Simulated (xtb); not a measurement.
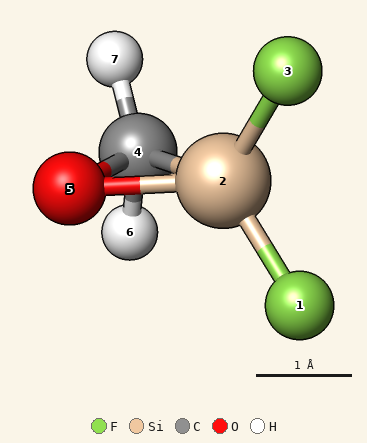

**Figure 1.** The starting structure (ball-and-stick view, seen at a tilt; atoms are numbered from 1 in the order of the input).

**Geometry relaxation, with input and output: CH2F2OSi (part 1 of 2)**

System: CH2F2OSi, SMILES F[Si]1(F)CO1.
Method: GFN2-xTB (xtb 6.7.1).

The atoms were displaced at random from an optimised geometry.

**Log**
```
* xtb version 6.7.1
   ID    Z sym.   atoms
    1    9 F      1, 3
    2   14 Si     2
    3    6 C      4
    4    8 O      5
    5    1 H      6, 7

           -------------------------------------------------
          |                Calculation Setup                |
           -------------------------------------------------

          program call               : xtb -o normal --uhf 0 -- input.xyz
          coordinate file            : input.xyz
          omp threads                :                     1

           -------------------------------------------------
          |                 G F N 2 - x T B                 |
           -------------------------------------------------

      * Hamiltonian:
        H0-scaling (s, p, d)           1.850000    2.230000    2.230000
        zeta-weighting                 0.500000
      * Dispersion:
        s8                             2.700000
        a1                             0.520000
        a2                             5.000000
        s9                             5.000000
      * Repulsion:
        kExp                           1.500000    1.000000
        rExp                           1.000000
      * Coulomb:
        alpha                          2.000000
        third order                    shell-resolved
        anisotropic                    true
        a3                             3.000000
        a5                             4.000000
        cn-shift                       1.200000
        cn-exp                         4.000000
        max-rad                        5.000000

          ...................................................
          :                      SETUP                      :
          :.................................................:
          :  # basis functions                  28          :
          :  # atomic orbitals                  27          :
          :  # shells                           13          :
          :  # electrons                        30          :
          :  max. iterations                   250          :
          :  Hamiltonian                  GFN2-xTB          :
          :  restarted?                      false          :
          :  GBSA solvation                  false          :
          :  PC potential                    false          :
          :  electronic temp.          300.0000000     K    :
          :  accuracy                    1.0000000          :
          :  -> integral cutoff          0.2500000E+02      :
          :  -> integral neglect         0.1000000E-07      :
          :  -> SCF convergence          0.1000000E-05 Eh   :
          :  -> wf. convergence          0.1000000E-03 e    :
          :  Broyden damping             0.4000000          :
          :  net charge                          0          :
          :  unpaired electrons                  0          :
          ...................................................

 iter      E             dE          RMSdq      gap      omega  full diag
   1    -18.5056253 -0.185056E+02  0.741E+00    6.52       0.0  T
   2    -18.5808429 -0.752177E-01  0.409E+00    5.61       1.0  T
   3    -18.5824475 -0.160462E-02  0.208E+00    6.16       1.0  T
   4    -18.5916026 -0.915506E-02  0.102E+00    5.77       1.0  T
   5    -18.5957152 -0.411262E-02  0.326E-01    5.90       1.0  T
   6    -18.5958053 -0.900958E-04  0.118E-01    5.92       1.0  T
   7    -18.5957932  0.120786E-04  0.888E-02    5.91       1.0  T
   8    -18.5957940 -0.780855E-06  0.561E-02    5.93       1.0  T
   9    -18.5958095 -0.154822E-04  0.116E-02    5.93       3.2  T
  10    -18.5958098 -0.335726E-06  0.335E-03    5.92      11.3  T
  11    -18.5958099 -0.429670E-07  0.121E-03    5.93      31.2  T
  12    -18.5958099  0.893700E-08  0.140E-03    5.93      27.0  T
  13    -18.5958099 -0.102184E-07  0.743E-05    5.93     508.9  T
  14    -18.5958099 -0.187903E-10  0.201E-05    5.93    1878.0  T

   *** convergence criteria satisfied after 14 iterations ***

         #    Occupation            Energy/Eh            Energy/eV
      -------------------------------------------------------------
         1        2.0000           -0.9184229             -24.9916
       ...           ...                  ...                  ...
         9        2.0000           -0.5444393             -14.8149
        10        2.0000           -0.5400431             -14.6953
        11        2.0000           -0.5329372             -14.5020
        12        2.0000           -0.5282317             -14.3739
        13        2.0000           -0.5242818             -14.2664
        14        2.0000           -0.4715503             -12.8315
        15        2.0000           -0.4357416             -11.8571 (HOMO)
        16                         -0.2179969              -5.9320 (LUMO)
        17                         -0.1686251              -4.5885
        18                         -0.1475312              -4.0145
        19                         -0.1299394              -3.5358
        20                         -0.0638877              -1.7385
       ...                                ...                  ...
        27                          0.9918287              26.9890
      -------------------------------------------------------------
                  HL-Gap            0.2177447 Eh            5.9251 eV
             Fermi-level           -0.3268693 Eh           -8.8946 eV

 SCC (total)                   0 d,  0 h,  0 min,  0.003 sec
 SCC setup                      ...        0 min,  0.000 sec (  1.757%)
 Dispersion                     ...        0 min,  0.000 sec (  0.671%)
 classical contributions        ...        0 min,  0.000 sec (  0.284%)
 integral evaluation            ...        0 min,  0.001 sec ( 15.926%)
 iterations                     ...        0 min,  0.002 sec ( 54.096%)
 molecular gradient             ...        0 min,  0.001 sec ( 25.854%)
 printout                       ...        0 min,  0.000 sec (  1.226%)

         :::::::::::::::::::::::::::::::::::::::::::::::::::::
         ::                     SUMMARY                     ::
         :::::::::::::::::::::::::::::::::::::::::::::::::::::
         :: total energy             -18.498288443697 Eh    ::
         :: gradient norm              0.073444737411 Eh/a0 ::
         :: HOMO-LUMO gap              5.925135312282 eV    ::
         ::.................................................::
         :: SCC energy               -18.595809208447 Eh    ::
         :: -> isotropic ES            0.060227843921 Eh    ::
         :: -> anisotropic ES         -0.001429354988 Eh    ::
         :: -> anisotropic XC         -0.000647319343 Eh    ::
         :: -> dispersion             -0.003398937628 Eh    ::
         :: repulsion energy           0.097520764750 Eh    ::
         :: add. restraining           0.000000000000 Eh    ::
         :: total charge              -0.000000000000 e     ::
         :::::::::::::::::::::::::::::::::::::::::::::::::::::

      -----------------------------------------------------------
     |                   =====================                   |
     |                        A N C O P T                        |
     |                   =====================                   |
     |               Approximate Normal Coordinate               |
     |                Rational Function Optimizer                |
      -----------------------------------------------------------
      -----------------------------------------------------------
     |                   =====================                   |
     |                        A N C O P T                        |
     |                   =====================                   |
     |               Approximate Normal Coordinate               |
     |                Rational Function Optimizer                |
      -----------------------------------------------------------

          ...................................................
          :                      SETUP                      :
          :.................................................:
          :   optimization level            normal          :
          :   max. optcycles                   200          :
          :   ANC micro-cycles                  20          :
          :   degrees of freedom                15          :
          :.................................................:
          :   RF solver                   davidson          :
          :   write xtbopt.log                true          :
          :   linear?                        false          :
          :   energy convergence         0.5000000E-05 Eh   :
          :   grad. convergence          0.1000000E-02 Eh/α :
          :   maxmium RF displ.          1.0000000          :
          :   Hlow (freq-cutoff)         0.1000000E-01      :
          :   Hmax (freq-cutoff)         5.0000000          :
          :   S6 in model hess.         20.0000000          :
          ...................................................

generating ANC from exact Hessian ...
Using Lindh-Hessian (1995)
 Shifting diagonal of input Hessian by    0.0000000000000000
 Lowest  eigenvalues of input Hessian
    0.000000    0.000000    0.000000    0.000000    0.000000    0.000000
    0.034362    0.037557    0.054194    0.125395    0.133996    0.175658
    0.191747    0.237696    0.370492    0.548895    0.988596    1.186753
 Highest eigenvalues
    0.548895    0.988596    1.186753    1.276825    1.790621    2.281486

........................................................................
.............................. CYCLE    1 ..............................
........................................................................

 iter      E             dE          RMSdq      gap      omega  full diag
   1    -18.5958099 -0.185958E+02  0.786E-06    5.93       0.0  T
   2    -18.5958099 -0.184741E-12  0.403E-06    5.93    9379.2  T
   3    -18.5958099 -0.135003E-12  0.203E-06    5.93   18618.2  T
     SCC iter.                  ...        0 min,  0.000 sec
     gradient                   ...        0 min,  0.001 sec
 * total energy  :   -18.4982884 Eh     change       -0.2426503E-11 Eh
   gradient norm :     0.0734447 Eh/α   predicted     0.0000000E+00 (-100.00%)
   displ. norm   :     0.1667764 α      lambda       -0.6518013E-02
   maximum displ.:     0.1308881 α      in ANC's #3, #11, #5, ...

........................................................................
.............................. CYCLE    2 ..............................
........................................................................

 iter      E             dE          RMSdq      gap      omega  full diag
   1    -18.6003157 -0.186003E+02  0.415E-01    5.85       0.0  T
   2    -18.6004104 -0.947133E-04  0.303E-01    5.81       1.0  T
   3    -18.6004228 -0.123665E-04  0.161E-01    5.83       1.0  T
   4    -18.6004126  0.101716E-04  0.123E-01    5.81       1.0  T
   5    -18.6004406 -0.279703E-04  0.314E-02    5.83       1.2  T
   6    -18.6004405  0.490731E-07  0.190E-02    5.83       2.0  T
   7    -18.6004409 -0.428106E-06  0.500E-03    5.83       7.6  T
   8    -18.6004410 -0.341780E-07  0.189E-03    5.83      19.9  T
   9    -18.6004410 -0.169991E-08  0.432E-04    5.83      87.4  T
  10    -18.6004410 -0.996572E-10  0.679E-05    5.83     556.7  T
     SCC iter.                  ...        0 min,  0.001 sec
     gradient                   ...        0 min,  0.001 sec
 * total energy  :   -18.5032472 Eh     change       -0.4958742E-02 Eh
   gradient norm :     0.0458079 Eh/α   predicted    -0.3349653E-02 ( -32.45%)
   displ. norm   :     0.1521557 α      lambda       -0.4815090E-02
   maximum displ.:     0.0822852 α      in ANC's #11, #1, #3, ...

........................................................................
.............................. CYCLE    3 ..............................
........................................................................

 iter      E             dE          RMSdq      gap      omega  full diag
   1    -18.6079982 -0.186080E+02  0.378E-01    5.85       0.0  T
   2    -18.6081919 -0.193686E-03  0.260E-01    5.81       1.0  T
   3    -18.6082290 -0.371468E-04  0.169E-01    5.82       1.0  T
   4    -18.6082116  0.174691E-04  0.135E-01    5.80       1.0  T
   5    -18.6082365 -0.249143E-04  0.268E-02    5.82       1.4  T
   6    -18.6082371 -0.580013E-06  0.164E-02    5.81       2.3  T
   7    -18.6082372 -0.165406E-06  0.472E-03    5.82       8.0  T
   8    -18.6082373 -0.245644E-07  0.190E-03    5.82      19.9  T
   9    -18.6082373 -0.224746E-08  0.480E-04    5.82      78.8  T
  10    -18.6082373 -0.160430E-09  0.915E-05    5.82     413.1  T
     SCC iter.                  ...        0 min,  0.001 sec
     gradient                   ...        0 min,  0.001 sec
 * total energy  :   -18.5054697 Eh     change       -0.2222535E-02 Eh
   gradient norm :     0.0088849 Eh/α   predicted    -0.2463283E-02 (  10.83%)
   displ. norm   :     0.0370152 α      lambda       -0.1867906E-03
   maximum displ.:     0.0299132 α      in ANC's #3, #5, #2, ...

........................................................................
.............................. CYCLE    4 ..............................
........................................................................

 iter      E             dE          RMSdq      gap      omega  full diag
   1    -18.6083216 -0.186083E+02  0.917E-02    5.84       0.0  T
   2    -18.6083242 -0.261200E-05  0.712E-02    5.85       1.0  T
   3    -18.6083240  0.205013E-06  0.342E-02    5.84       1.1  T
   4    -18.6083242 -0.231918E-06  0.238E-02    5.85       1.6  T
   5    -18.6083253 -0.111083E-05  0.675E-03    5.85       5.6  T
   6    -18.6083253  0.127088E-07  0.373E-03    5.85      10.1  T
   7    -18.6083254 -0.217784E-07  0.770E-04    5.85      49.1  T
   8    -18.6083254 -0.690793E-09  0.328E-04    5.85     115.1  T
     SCC iter.                  ...        0 min,  0.001 sec
     gradient                   ...        0 min,  0.001 sec
 * total energy  :   -18.5055784 Eh     change       -0.1086485E-03 Eh
   gradient norm :     0.0041941 Eh/α   predicted    -0.9352427E-04 ( -13.92%)
   displ. norm   :     0.0161519 α      lambda       -0.3017546E-04
   maximum displ.:     0.0095590 α      in ANC's #3, #2, #1, ...

........................................................................
.............................. CYCLE    5 ..............................
........................................................................

 iter      E             dE          RMSdq      gap      omega  full diag
   1    -18.6086875 -0.186087E+02  0.471E-02    5.86       0.0  T
   2    -18.6086877 -0.186057E-06  0.338E-02    5.86       1.1  T
   3    -18.6086873  0.390462E-06  0.897E-03    5.85       4.2  T
   4    -18.6086876 -0.356451E-06  0.714E-03    5.86       5.3  T
   5    -18.6086877 -0.115801E-06  0.249E-03    5.86      15.2  T
   6    -18.6086877  0.817927E-09  0.114E-03    5.86      33.3  T
   7    -18.6086877 -0.242080E-08  0.188E-04    5.86     201.4  T
   8    -18.6086877 -0.502141E-10  0.754E-05    5.86     501.3  T
     SCC iter.                  ...        0 min,  0.001 sec
     gradient                   ...        0 min,  0.001 sec
 * total energy  :   -18.5055978 Eh     change       -0.1942002E-04 Eh
   gradient norm :     0.0019103 Eh/α   predicted    -0.1509208E-04 ( -22.29%)
   displ. norm   :     0.0124255 α      lambda       -0.7947239E-05
   maximum displ.:     0.0076515 α      in ANC's #2, #1, #7, ...

........................................................................
.............................. CYCLE    6 ..............................
........................................................................

 iter      E             dE          RMSdq      gap      omega  full diag
   1    -18.6086588 -0.186087E+02  0.428E-02    5.85       0.0  T
   2    -18.6086591 -0.285465E-06  0.299E-02    5.85       1.3  T
   3    -18.6086587  0.412556E-06  0.117E-02    5.85       3.2  T
   4    -18.6086592 -0.498374E-06  0.457E-03    5.85       8.3  T
   5    -18.6086592 -0.529668E-07  0.143E-03    5.85      26.4  T
   6    -18.6086592  0.111400E-08  0.995E-04    5.85      38.0  T
   7    -18.6086592 -0.152325E-08  0.148E-04    5.85     255.0  T
     SCC iter.                  ...        0 min,  0.001 sec
     gradient                   ...        0 min,  0.001 sec
 * total energy  :   -18.5056034 Eh     change       -0.5562213E-05 Eh
   gradient norm :     0.0008743 Eh/α   predicted    -0.3972413E-05 ( -28.58%)
   displ. norm   :     0.0042846 α      lambda       -0.1337074E-05
   maximum displ.:     0.0029610 α      in ANC's #3, #5, #6, ...
```

The xtb run behind this (7 atoms in its input) took 0.04 s of wall time on one thread of Intel Xeon 6975P-C (Granite Rapids). The command was `xtb -o normal --uhf 0 -- input.xyz > out.txt 2> xtb.err`. The host was shared with other jobs.
